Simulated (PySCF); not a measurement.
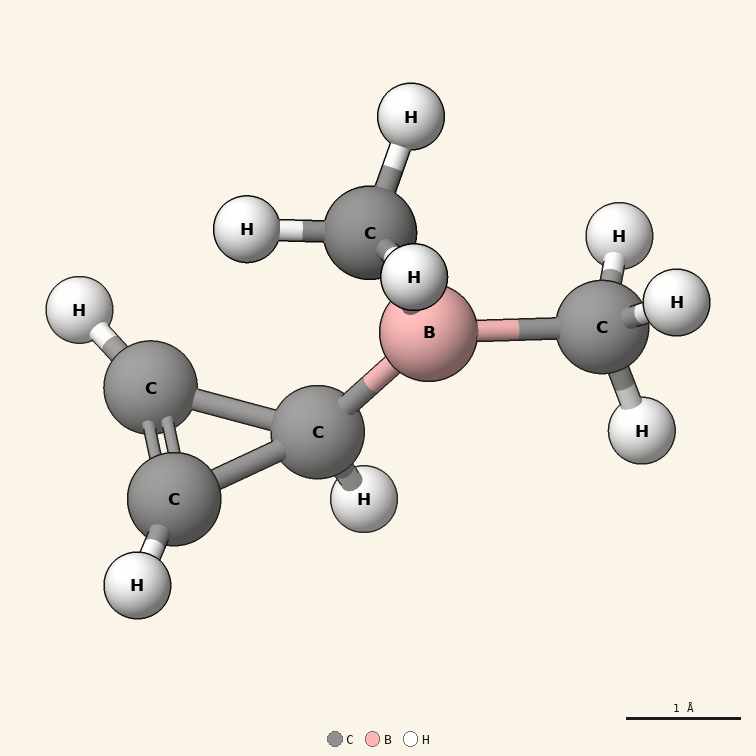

Double and triple bonds are drawn as two and three sticks.

The geometry was computed by an optimisation with GFN2-xTB. No frequency run is at hand to confirm it as a minimum.

Count the atoms of each element.

C5H9B, 15 atoms: 5 carbon, 9 hydrogen and 1 boron.

What is the point group of this geometry?

C1.

Does it have rings?

Independent rings (smallest set): 1 of 3 members.

The parts below concern this one geometry. Atoms keep their numbers from picture to picture.

## Geometry

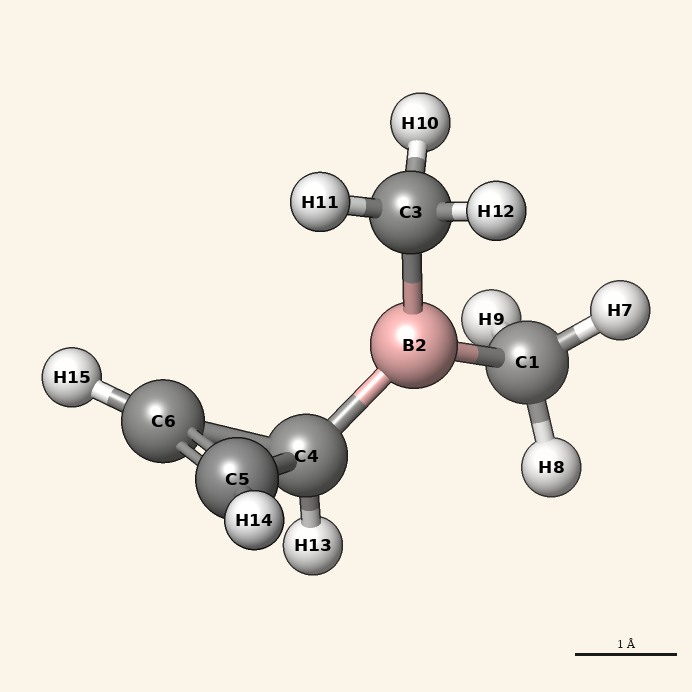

Atoms carry their numbers in the input. No frequency run is at hand to confirm it as a minimum.

Give the bond lengths.

```json
{"bond": "C1–B2", "length (Å)": "1.580", "order": "single"}
{"bond": "C1–H7", "length (Å)": "1.088", "order": "single"}
{"bond": "C1–H8", "length (Å)": "1.088", "order": "single"}
{"bond": "C1–H9", "length (Å)": "1.091", "order": "single"}
{"bond": "B2–C3", "length (Å)": "1.580", "order": "single"}
{"bond": "B2–C4", "length (Å)": "1.546", "order": "single"}
{"bond": "C3–H10", "length (Å)": "1.089", "order": "single"}
{"bond": "C3–H11", "length (Å)": "1.088", "order": "single"}
{"bond": "C3–H12", "length (Å)": "1.090", "order": "single"}
{"bond": "C4–C5", "length (Å)": "1.532", "order": "single"}
{"bond": "C4–C6", "length (Å)": "1.533", "order": "single"}
{"bond": "C4–H13", "length (Å)": "1.093", "order": "single"}
{"bond": "C5–C6", "length (Å)": "1.286", "order": "double"}
{"bond": "C5–H14", "length (Å)": "1.061", "order": "single"}
{"bond": "C6–H15", "length (Å)": "1.061", "order": "single"}
```

## Electronic properties

No frequency run is at hand to confirm it as a minimum. Level of theory: B3LYP/pcJ-1, gas phase (PySCF 2.14.0).

Predict the main results.

- dipole moment: 0.86 D
- HOMO energy (Kohn–Sham orbital): −6.77 eV
- LUMO energy (Kohn–Sham orbital): −0.74 eV
- HOMO–LUMO gap: 6.03 eV

## Spin–spin coupling

No frequency run is at hand to confirm it as a minimum. Properties computed with B3LYP/pcJ-1 indirect spin-spin coupling, non-relativistic, gas phase (PySCF 2.14.0). Isotopes: 11B, 13C, 1H.

Give the spin–spin coupling constants of these pairs, with the number of bonds between them: C1/B2, B2/C3, B2/C4, B2/H8, B2/H13, B2/H9, B2/H10, B2/H7, B2/H11, B2/H12.

```json
{"pair": "C1, B2", "bonds apart": "1", "J (Hz)": "50.1"}
{"pair": "B2, C3", "bonds apart": "1", "J (Hz)": "52.8"}
{"pair": "B2, C4", "bonds apart": "1", "J (Hz)": "71.2"}
{"pair": "B2, H8", "bonds apart": "2", "J (Hz)": "−4.7"}
{"pair": "B2, H13", "bonds apart": "2", "J (Hz)": "6.2"}
{"pair": "B2, H9", "bonds apart": "2", "J (Hz)": "−4.0"}
{"pair": "B2, H10", "bonds apart": "2", "J (Hz)": "−4.0"}
{"pair": "B2, H7", "bonds apart": "2", "J (Hz)": "−4.9"}
{"pair": "B2, H11", "bonds apart": "2", "J (Hz)": "−5.3"}
{"pair": "B2, H12", "bonds apart": "2", "J (Hz)": "−4.0"}
```

## Quadrupole coupling

No frequency run is at hand to confirm it as a minimum. Electric field gradients from the ground-state density, B3LYP/pcJ-1 (PySCF 2.14.0), non-relativistic apart from any core potentials.

Give the largest field-gradient component, the quadrupole coupling constant and the asymmetry for 11B at B2 (Q = 40.59 mb), 2H at H7 (Q = 2.86 mb), 2H at H8 (Q = 2.86 mb).

```tsv
atom	V_zz (a.u.)	e²qQ/h (MHz)	η
B2	0.554	5.28	0.04
H7	0.311	0.209	0.02
H8	0.311	0.209	0.02
```

The geometry is semi-empirical. Around B such bond lengths and angles can be off by a tenth of an ångström or more and by several degrees, and values that hang on the shape move with them.

Timing: the B3LYP/pcJ-1 indirect spin-spin coupling run behind this (15 atoms in its input) took 67 s on one thread (processor not recorded).
